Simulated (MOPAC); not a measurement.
# CH8AlN (SMILES C[NH2+][AlH3-]) at AM1

What is the adiabatic ionisation energy of CH8AlN at AM1? 

The calculation is run with MOPAC 23.2.5.

10 further runs of the same task are left out: 2 that didn't finish, 8 set aside as unsound or not needed.

### Step 1. The system as given

CH8AlN: 11 atoms, total charge 0, spin state singlet. As SMILES, `C[NH2+][AlH3-]`. All atoms were displaced at random from a relaxed shape. The run starts from this shape.

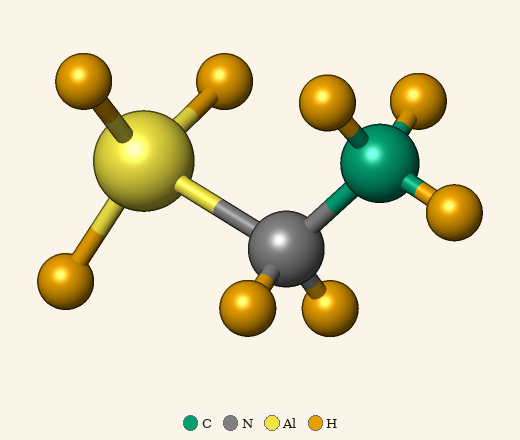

The structure, seen from a chosen angle (carbon teal, nitrogen grey, aluminium yellow, hydrogen amber).

### Step 2. A geometry optimisation at AM1

ch8aln.mop reads:

```
AM1 CYCLES=300 EF GRADIENTS CHARGE=0 DISP GNORM=0.01 BONDS AUX(PRECISION=6) THREADS=1

C[NH2+][AlH3-]
C      1.253407 1     0.098305 1    -0.610785 1
N      0.390870 1    -0.197439 1     0.541947 1
Al    -1.589020 1     0.047500 1     0.208602 1
H      2.310209 1    -0.023989 1    -0.401835 1
H      0.934153 1    -0.513905 1    -1.453022 1
H      1.067757 1     1.148300 1    -0.882431 1
H      0.658779 1     0.364477 1     1.350294 1
H      0.539317 1    -1.152924 1     0.849146 1
H     -2.183615 1    -0.389155 1     1.634981 1
H     -1.585773 1     1.626780 1    -0.155078 1
H     -1.790008 1    -0.963956 1    -1.014202 1
```

The run is started by

```console
$ mopac ch8aln.mop
```

ch8aln.out, shortened:

```text
MOPAC v23.2.5
AM1 CALCULATION RESULTS
[...]
 *  GNORM      - EXIT WHEN GRADIENT NORM DROPS BELOW 0.010
[...]
           Empirical Formula: C H8 N Al  =    11 atoms
      MOLECULAR POINT GROUP   :   Cs
[...]
 CYCLE:     1 TIME:   0.008 TIME LEFT:  2.00D  GRAD.:   108.009 HEAT: -8.984969
[...]
 CYCLE:    54 TIME:   0.000 TIME LEFT:  2.00D  GRAD.:     0.011 HEAT: -29.39156
[...]
     SCF FIELD WAS ACHIEVED
[...]
                              SUM =        -29.39156 KCAL/MOL = FINAL HEAT OF FORMATION
          TOTAL ENERGY            =       -495.92281 EV
          ELECTRONIC ENERGY       =      -1577.73179 EV
          CORE-CORE REPULSION     =       1081.80899 EV
          COSMO AREA              =        110.44 SQUARE ANGSTROMS
          COSMO VOLUME            =         98.40 CUBIC ANGSTROMS
          GRADIENT NORM           =          0.01149          =       0.00347 PER ATOM
          IONIZATION POTENTIAL    =         10.175615 EV
          HOMO LUMO ENERGIES (EV) =        -10.176  0.722
          NO. OF FILLED LEVELS    =         10
          MOLECULAR WEIGHT        =         61.0624         POINT GROUP:  Cs
[...]
                             CARTESIAN COORDINATES
   1    C        1.145315274     0.115571803    -0.597317947
   2    N        0.335678357    -0.211420136     0.574264533
   3   Al       -1.426373151     0.043973775     0.196517857
   4    H        2.238601790    -0.033632593    -0.387839175
   5    H        0.839319346    -0.542455443    -1.455483477
   6    H        0.965961064     1.187035482    -0.885297860
   7    H        0.621212014     0.373783939     1.354697247
   8    H        0.506183986    -1.176851606     0.842401930
   9    H       -2.141477173    -0.305688134     1.415872348
  10    H       -1.585915130     1.447857228    -0.152224152
  11    H       -1.755710425    -0.843662976    -0.908715235
           Empirical Formula: C H8 N Al  =    11 atoms
[...]
              NET ATOMIC CHARGES AND DIPOLE CONTRIBUTIONS
  ATOM NO.   TYPE          CHARGE      No. of ELECS.   s-Pop       p-Pop
    1          C          -0.180857        4.1809     1.24449     2.93637
    2          N          -0.071530        5.0715     1.45613     3.61540
    3         Al          -0.441430        3.4414     1.04195     2.39948
    4          H           0.083085        0.9169     0.91692
    5          H           0.130487        0.8695     0.86951
    6          H           0.130562        0.8694     0.86944
    7          H           0.196210        0.8038     0.80379
    8          H           0.196207        0.8038     0.80379
    9          H          -0.014945        1.0149     1.01494
   10          H          -0.013887        1.0139     1.01389
   11          H          -0.013901        1.0139     1.01390
 DIPOLE           X         Y         Z       TOTAL
 POINT-CHG.     5.378    -0.505     0.323     5.412
 HYBRID         1.194    -0.258     0.511     1.324
 SUM            6.573    -0.763     0.834     6.669
[...]
 * JOB ENDED NORMALLY *
[...]
```

Run time: 0.16 s. Hardware: 1 thread of AMD EPYC 9R14 (Zen 4), shared host.

The path in brief:

```
step  energy from the first frame kept (eV)  largest force (eV/Å)
   0                                 0.0000                2.1181
   3                                -0.7084                1.8073
   6                                -0.8408                1.3461
   9                                -0.8725                0.2443
  12                                -0.8795                0.1288
  15                                -0.8820                0.0625
  18                                -0.8832                0.0397
  21                                -0.8845                0.0468
  24                                -0.8848                0.0166
  27                                -0.8849                0.0039
  30                                -0.8849                0.0018
  33                                -0.8849                0.0012
  36                                -0.8849                0.0011
  39                                -0.8849                0.0006
  42                                -0.8849                0.0012
  45                                -0.8849                0.0004
  48                                -0.8849                0.0003
  51                                -0.8849                0.0004
  53                                -0.8849                0.0003
```

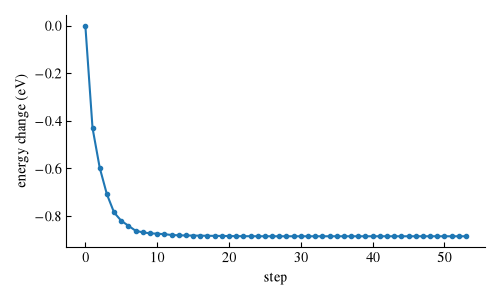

Energy along the run.

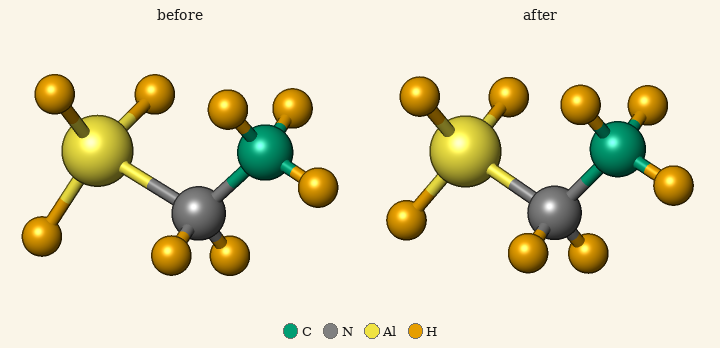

Before and after, at one scale.

After the run. Bond lengths: C1–N2 1.461 Å, N2–Al3 1.820 Å, C1–H4 1.123 Å, C1–H5 1.124 Å, C1–H6 1.124 Å, N2–H7 1.016 Å, N2–H8 1.016 Å, Al3–H9 1.456 Å, Al3–H10 1.455 Å, Al3–H11 1.455 Å. Some angles: C1–N2–Al3 109.8°, C1–N2–H7 109.3°, C1–N2–H8 109.3°, Al3–N2–H7 110.5°, Al3–N2–H8 110.5°, N2–C1–H4 111.1°, N2–C1–H5 109.3°, N2–C1–H6 109.3°, N2–Al3–H9 105.5°, N2–Al3–H10 106.9°.

### Step 3. The doublet cation: a structure relaxation at AM1

mol.mop reads:

```
AM1 DISP DOUBLET GNORM=0.05 CHARGE=1 CYCLES=300 THREADS=1 AUX(PRECISION=6)
optimise of CH8AlN

C 1.145315 1 0.115572 1 -0.597318 1
N 0.335678 1 -0.211420 1 0.574265 1
Al -1.426373 1 0.043974 1 0.196518 1
H 2.238602 1 -0.033633 1 -0.387839 1
H 0.839319 1 -0.542455 1 -1.455483 1
H 0.965961 1 1.187035 1 -0.885298 1
H 0.621212 1 0.373784 1 1.354697 1
H 0.506184 1 -1.176852 1 0.842402 1
H -2.141477 1 -0.305688 1 1.415872 1
H -1.585915 1 1.447857 1 -0.152224 1
H -1.755710 1 -0.843663 1 -0.908715 1
```

The run is started by

```console
$ mopac mol.mop
```

mol.out, shortened:

```text
MOPAC v23.2.5
AM1 CALCULATION RESULTS
[...]
 *  GNORM      - EXIT WHEN GRADIENT NORM DROPS BELOW 0.050
[...]
           Empirical Formula: C H8 N Al  =    11 atoms
      MOLECULAR POINT GROUP   :   Cs
[...]
 CYCLE:     1 TIME:   0.000 TIME LEFT:  2.00D  GRAD.:    99.898 HEAT:  197.6871
[...]
 CYCLE:    96 TIME:   0.000 TIME LEFT:  2.00D  GRAD.:     0.039 HEAT:  150.7184
[...]
     SCF FIELD WAS ACHIEVED
[...]
                              SUM =        150.71839 KCAL/MOL = FINAL HEAT OF FORMATION
          TOTAL ENERGY            =       -488.11250 EV
          ELECTRONIC ENERGY       =      -1556.18204 EV
          CORE-CORE REPULSION     =       1068.06954 EV
          COSMO AREA              =        110.18 SQUARE ANGSTROMS
          COSMO VOLUME            =         97.84 CUBIC ANGSTROMS
          GRADIENT NORM           =          0.03927          =       0.01184 PER ATOM
          IONIZATION POTENTIAL    =         12.941195 EV
          ALPHA SOMO LUMO (EV)    =        -12.941 -5.280
          BETA  SOMO LUMO (EV)    =        -16.691 -5.925
          NO. OF ALPHA ELECTRONS  =         10
          NO. OF BETA  ELECTRONS  =          9
          MOLECULAR WEIGHT        =         61.0624         POINT GROUP:  C1
[...]
              NET ATOMIC CHARGES AND DIPOLE CONTRIBUTIONS
  ATOM NO.   TYPE          CHARGE      No. of ELECS.   s-Pop       p-Pop
    1          C          -0.195550        4.1956     1.24729     2.94826
    2          N          -0.201836        5.2018     1.48108     3.72075
    3         Al           0.351195        2.6488     1.22669     1.42212
    4          H           0.141987        0.8580     0.85801
    5          H           0.147522        0.8525     0.85248
    6          H           0.147652        0.8523     0.85235
    7          H           0.224140        0.7759     0.77586
    8          H           0.222569        0.7774     0.77743
    9          H           0.101611        0.8984     0.89839
   10          H           0.123889        0.8761     0.87611
   11          H          -0.063178        1.0632     1.06318
 DIPOLE           X         Y         Z       TOTAL
 POINT-CHG.    -0.077     0.743     1.906     2.047
 HYBRID         0.578    -0.735     1.539     1.801
 SUM            0.501     0.009     3.445     3.482
[...]
                    (S**2)  =    0.750792
[...]
 * JOB ENDED NORMALLY *
[...]
```

It took 0.24 s on 1 thread of AMD EPYC 9R14 (Zen 4), shared host.

The path in brief:

```
step  energy from the first frame kept (eV)  largest force (eV/Å)
   0                                 0.0000                3.5968
   4                                -0.5674                1.8397
   8                                -0.7049                0.8839
  12                                -0.8037                0.3926
  16                                -0.9752                0.4791
  20                                -1.2717                2.0224
  24                                -1.7908                2.2155
  28                                -1.9725                0.6716
  32                                -2.0125                0.5261
  36                                -2.0292                0.2092
  40                                -2.0313                0.0342
  44                                -2.0331                0.0256
  48                                -2.0334                0.0125
  52                                -2.0347                0.0337
  56                                -2.0354                0.0149
  60                                -2.0357                0.0220
  64                                -2.0364                0.0796
  68                                -2.0367                0.0054
  72                                -2.0367                0.0029
  76                                -2.0367                0.0025
  80                                -2.0367                0.0065
  84                                -2.0367                0.0113
  88                                -2.0367                0.0105
  92                                -2.0368                0.0039
  95                                -2.0368                0.0008
```

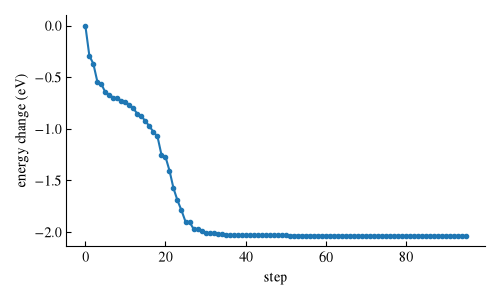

Energy along the run.

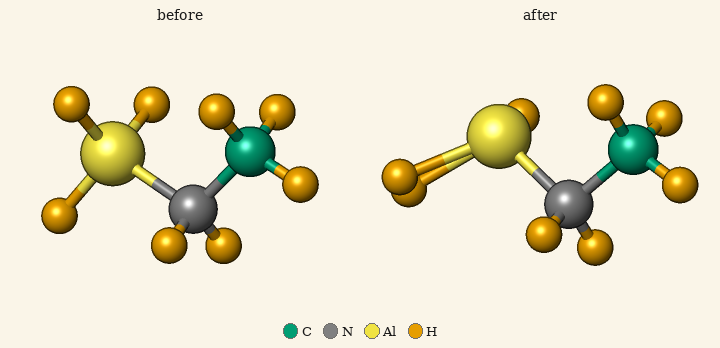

Before and after, at one scale.

After the run. Bond lengths: C1–N2 1.477 Å, N2–Al3 1.803 Å, C1–H4 1.125 Å, C1–H5 1.126 Å, C1–H6 1.127 Å, N2–H7 1.021 Å, N2–H8 1.022 Å, Al3–H10 1.771 Å, Al3–H11 1.433 Å, H9–H10 0.723 Å. Some angles: C1–N2–Al3 103.7°, C1–N2–H7 108.4°, C1–N2–H8 108.6°, Al3–N2–H7 114.0°, Al3–N2–H8 115.4°, N2–C1–H4 110.6°, N2–C1–H5 109.7°, N2–C1–H6 109.8°, N2–Al3–H10 107.3°, N2–Al3–H11 114.4°.

### Step 4. What came out

At AM1:

| quantity | value |
| --- | --- |
| run 1, AM1: total energy at the end | -18.22483 Eh |
| run 1, AM1: dipole moment | 6.67 D |
| run 1, AM1: HOMO energy | -10.18 eV |
| run 1, AM1: LUMO energy | 0.72 eV |
| run 1, AM1: HOMO–LUMO gap | 10.90 eV |
| run 1, AM1: heat of formation | -29.4 kcal/mol |
| doublet cation: total energy at the end | -17.93780 Eh |
| doublet cation: HOMO energy (over α and β) | -12.94 eV |
| doublet cation: LUMO energy (over α and β) | -5.92 eV |
| doublet cation: heat of formation | 150.7 kcal/mol |
| doublet cation: ⟨S²⟩ | 0.751 |
| adiabatic ionisation energy (to the doublet cation, no zero-point term) | 7.810 eV |

In words: The adiabatic ionisation energy (to the doublet cation, no zero-point term) is 7.81 eV (180 kcal/mol). The second species lost a bond as it relaxed, so this leads to another structure. The optimisation (run 1, AM1) took 53 steps and changed the energy by -0.885 eV. The optimisation (doublet cation) took 95 steps and changed the energy by -2.037 eV. Bonds broke or formed on the way.
